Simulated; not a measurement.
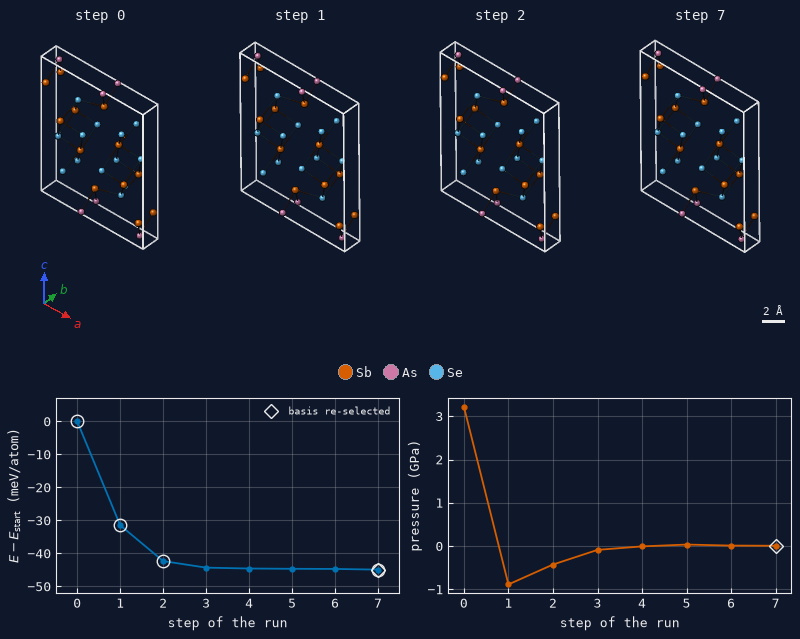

Frames of a relaxation of crystalline Sb$_{2}$AsSe$_{2}$ (a generated structure, set up in C2/m), marked on the history of the run. Style: ball-and-stick. Shown: the conventional cell (2 times the calculation's cell), slightly off an axis. Lengths and directions refer to the drawn axes.

The start is a swapped structure.

The calculation used DFT, PAW plane waves, PBE. Settings: plane-wave cutoff 420 eV; k-point mesh 6 × 6 × 6; occupations fermi dirac; smearing width 0.1 eV; no spin polarisation; cell and atoms relaxed; force threshold 0.03 eV/Å; at most 60 steps.

> What happens along the run?

After 6 accepted moves (7 points after the start) the energy has fallen by 44.9 meV per atom. Largest force component: 1.3 eV/Å at the start, 0.0039 eV/Å at the end. The pressure goes from 3.22 to 0.01 GPa. At 1 point the geometry stayed and the basis and grid were re-selected for the new cell (energy shift of 0.2 meV per atom at most each time). The largest moves relative to the cell, 0.18 Å, are those of Se atoms. By element the largest moves are Se 0.18 Å, Sb 0.17 Å, As 0.09 Å. The drawn cell changes as follows: a 11.053 → 11.318 Å (+2.4 %), b 4.071 → 4.086 Å (+0.4 %), c 12.842 → 13.355 Å (+4.0 %), β 115.2° → 116.6°; the volume changes by +5.7 %. Among the contacts that change: Sb–Se 2.472 → 2.609 Å, Sb–Se 2.768 → 2.871 Å, Sb–Se 3.034 → 2.971 Å, As–As 2.536 → 2.474 Å. Among the angles between lasting bonds that change: Se–Sb–Se 172.5° → 177.9°, Se–Sb–Se 87.1° → 92.1°, Sb–Se–Sb 94.7° → 90.7°. The space group stays C2/m (No. 12). Energy changes below include the shifts from bases selected anew. From step 0 to 1: Se atoms move most (0.20 Å), volume +5.7 %, energy −31.5 meV per atom. From step 1 to 2: Sb and As atoms move most (0.10 Å), energy −10.9 meV per atom. From step 2 to 7: Se atoms move most (0.09 Å), energy −2.6 meV per atom.

```
step  E − E(0), meV/atom  largest force component, eV/Å  pressure, GPa  volume, Å³/atom                      note
   0                0.00                         1.3029           3.22           26.130                          
   1              -31.46                         0.4761          -0.88           27.609                          
   2              -42.31                         0.2196          -0.42           27.608                          
   3              -44.29                         0.0918          -0.09           27.553                          
   4              -44.56                         0.0278          -0.01           27.563                          
   5              -44.64                         0.0165           0.04           27.576                          
   6              -44.69                         0.0040           0.01           27.614                          
   7              -44.89                         0.0039           0.01           27.614  same geometry, new basis
```

Timing: the run behind this (10 atoms in its input) took 5.4 min (wall time) on 2 threads of Intel Xeon Platinum 8488C (Sapphire Rapids), with a peak memory of 1.5 GiB. Launch command: `dft run input.yaml --threads 2 --pin off --max-ram 3584MiB --backend cpu --events-out ev --progress --plain --runs-dir out`. The host was shared, so the time is rough. The program was a development build.
